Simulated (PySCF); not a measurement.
**NMR shielding calculation, with input and output: C4H11OPSi**

- system: C4H11OPSi
- method: GIAO PBE0/pcSseg-1 NMR shielding, non-relativistic, gas phase (PySCF 2.14.0)

The geometry comes from this level: GFN2-xTB, coordinate held. Figures and captions count atoms from 1; the log counts them from 0 in places.

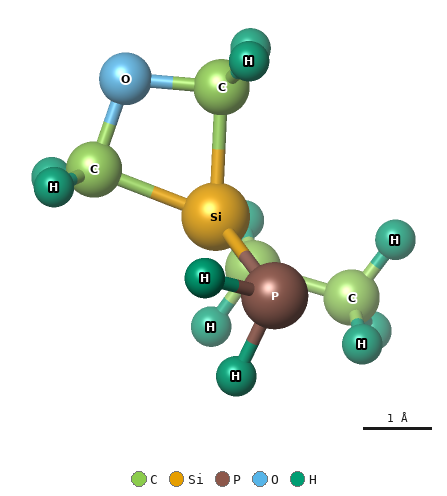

The structure (ball-and-stick view, seen at a tilt).

Input file:
```
{"job": {"kind": "nmr", "xc": "PBE0", "basis": "pcSseg-1", "every": 1, "pop": false}, "charge": 0, "multiplicity": 1}
C      2.360311    -0.011348     0.710926
C      1.207048    -0.912835     0.289012
Si    -0.390078     0.097879     0.001238
P     -0.579189     1.691088     1.584928
C     -1.938477    -0.874625    -0.635274
O     -1.889210    -0.229802    -1.907976
C     -0.787328     0.674895    -1.797847
H      2.091276     0.560412     1.598349
H      2.607137     0.692694    -0.079610
H      3.248640    -0.596960     0.939308
H      1.481229    -1.459762    -0.613185
H      1.029501    -1.656187     1.067627
H     -0.543374     0.783450     2.631256
H     -1.964030     1.717018     1.578336
H     -2.892743    -0.666794    -0.141968
H     -1.847147    -1.956937    -0.756803
H     -0.050862     0.464380    -2.577312
H     -1.130503     1.706244    -1.920807
```

The first line tells a small driver script what to run in PySCF; the rest is the geometry in Å.

Command:
```bash
OMP_NUM_THREADS=1 python <driver script> task.json out
```

The program's output:
```
coarse grid: 15504 points
cycle   1  E = -864.3673300724  dE =  6.223e-01  |g| = 6.166e-01  |ddm| = 3.729e+00
cycle   2  E = -864.2846719434  dE =  8.266e-02  |g| = 9.052e-01  |ddm| = 1.560e+00
cycle   3  E = -864.4486361594  dE = -1.640e-01  |g| = 9.805e-02  |ddm| = 1.047e+00
cycle   4  E = -864.4502373885  dE = -1.601e-03  |g| = 3.979e-02  |ddm| = 9.625e-02
cycle   5  E = -864.4505891193  dE = -3.517e-04  |g| = 6.439e-03  |ddm| = 3.575e-02
cycle   6  E = -864.4505986444  dE = -9.525e-06  |g| = 2.414e-03  |ddm| = 1.023e-02
final grid: 138984 points
cycle   7  E = -864.5034816512  dE = -2.333e-05  |g| = 1.305e-02  |ddm| = 3.095e-02
cycle   8  E = -864.5034470061  dE =  3.465e-05  |g| = 1.866e-02  |ddm| = 2.366e-02
cycle   9  E = -864.5035176975  dE = -7.069e-05  |g| = 1.537e-03  |ddm| = 1.405e-02
cycle  10  E = -864.5035181880  dE = -4.905e-07  |g| = 2.069e-04  |ddm| = 1.641e-03
cycle  11  E = -864.5035181968  dE = -8.795e-09  |g| = 4.694e-05  |ddm| = 2.576e-04
cycle  12  E = -864.5035181972  dE = -4.566e-10  |g| = 1.968e-05  |ddm| = 6.726e-05
```

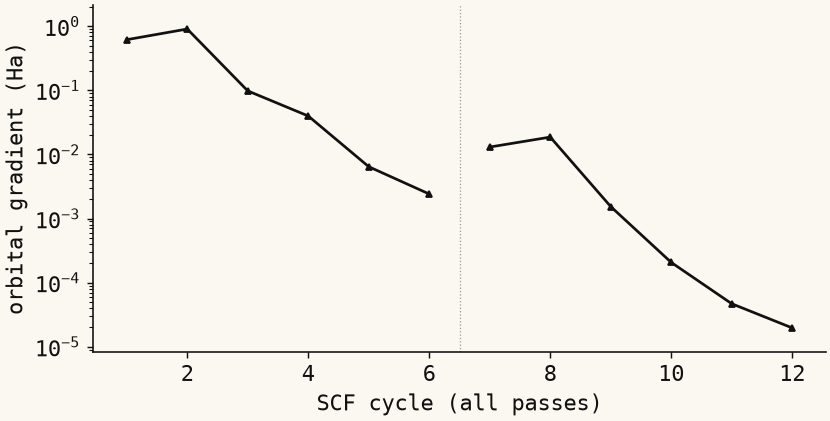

Convergence of the self-consistent field: orbital gradient against the SCF cycle. The dotted line marks the change from a coarse to the final integration grid. The first 6 cycles use a coarse grid, the final grid takes over at cycle 7, and the field converges after 12 cycles in all.

```
converged SCF energy = -864.5035181972

GIAO shielding tensors (ppm)
atom      isotropic    diamagn.    paramagn.     s11        s22        s33       span
  0 C      176.146     247.009     -70.863    167.505    176.622    184.312     16.808
  1 C      172.770     253.593     -80.823    168.679    170.987    178.644      9.965
  2 Si     308.893     879.845    -570.952    261.025    313.409    352.244     91.219
  3 P      607.180     967.895    -360.715    540.426    621.257    659.857    119.431
  4 C      109.074     255.134    -146.060     61.022     96.075    170.125    109.103
  5 O      322.991     394.475     -71.483    243.150    324.991    400.833    157.684
  6 C      112.211     254.122    -141.910     62.653     96.418    177.563    114.910
  7 H       30.948      30.191       0.757     24.717     32.195     35.932     11.215
  8 H       30.809      29.974       0.835     26.963     28.861     36.602      9.640
  9 H       30.318      27.800       2.517     24.940     27.564     38.449     13.508
 10 H       30.231      32.207      -1.975     25.442     28.433     36.820     11.378
 11 H       30.799      31.992      -1.194     27.161     28.691     36.543      9.382
 12 H       30.638      30.832      -0.194     25.203     28.538     38.172     12.969
 13 H       30.176      30.603      -0.427     24.975     26.953     38.599     13.624
 14 H       27.080      31.376      -4.297     23.381     26.543     31.314      7.933
 15 H       27.006      31.684      -4.677     23.462     26.321     31.236      7.773
 16 H       26.988      31.543      -4.555     23.266     26.430     31.267      8.001
 17 H       27.022      31.144      -4.122     23.293     26.693     31.081      7.787
```

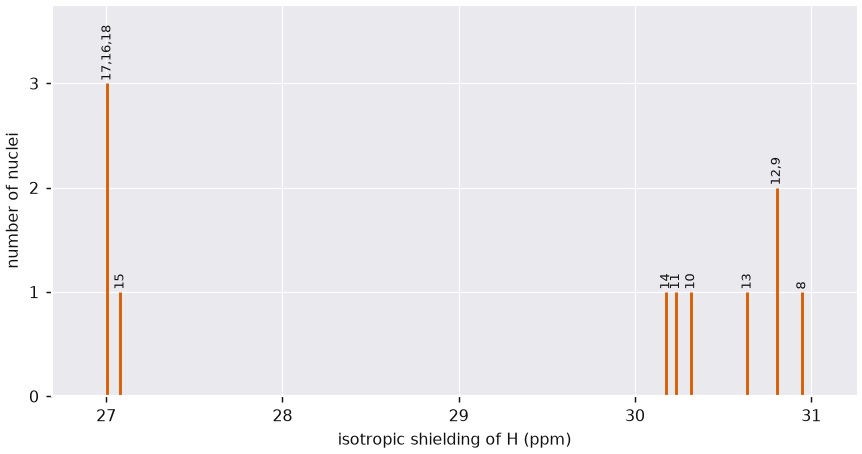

Isotropic shieldings of the hydrogen nuclei in this fixed geometry, labelled by atom number; shielding grows to the right, so chemical shift grows to the left. The least shielded is H17 (27.0 ppm), the most shielded H8 (30.9 ppm).

Summary:

- outcome: converged
- total energy: −864.503518 hartree
- HOMO: −7.00 eV
- LUMO: 0.26 eV
- dipole moment: 2.30 D
- isotropic shielding, C: 109.1 to 176.1 ppm
- isotropic shielding, Si: 308.9 ppm
- isotropic shielding, P: 607.2 ppm
- isotropic shielding, O: 323.0 ppm
- isotropic shielding, H: 27.0 to 30.9 ppm
- hardware: 1 CPU thread, shared host
- wall time: 24 s
- peak memory: 0.87 GiB

Hardware: one thread of Intel Xeon Platinum 8581C. The machine was shared with other jobs.
